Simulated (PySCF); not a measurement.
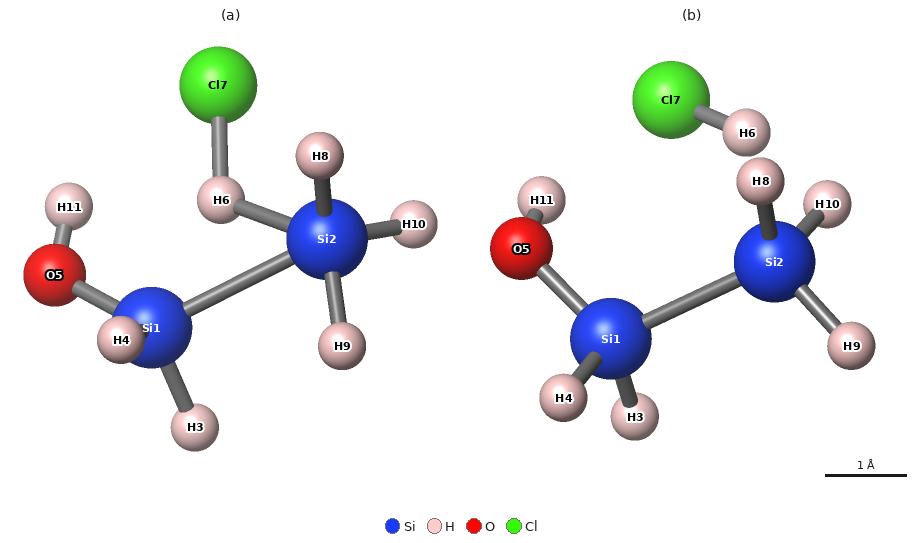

The structure of Si$_{2}$H$_{7}$OCl (started from a transition state, displaced along its imaginary mode) before (left) and after (right) a relaxation, at one scale.

The picture is a ball-and-stick view, seen at a tilt.

All numbers below come from RKS PBE0-D4/def2-TZVP, density fitting (PySCF). 

Question: Summarise the run.

Answer: The atom that moves furthest after the best rigid fit is H6 (1.59 Å). Largest moves by element: H 1.59 Å, Cl 1.22 Å, O 0.76 Å, Si 0.51 Å. Some distances before and after: Si1–H6 1.872 → 3.573 Å, Si2–H6 1.736 → 2.990 Å, Si2–Cl7 2.892 → 4.059 Å, H6–Cl7 1.579 → 1.288 Å. Bonds break, among them: Si2–H6 (1.74 → 2.99 Å). Among the angles between lasting bonds that change: Si1–Si2–H9 79.0° → 110.9°, Si2–Si1–H4 93.4° → 109.1°, Si2–Si1–O5 125.9° → 112.8°. Groups turn about Si1–O5 by about 55°. Over 40 geometry steps the energy falls by 1.159 eV. Cost: 17 min on 4 threads of Intel Xeon @ 2.50GHz, on a shared host.
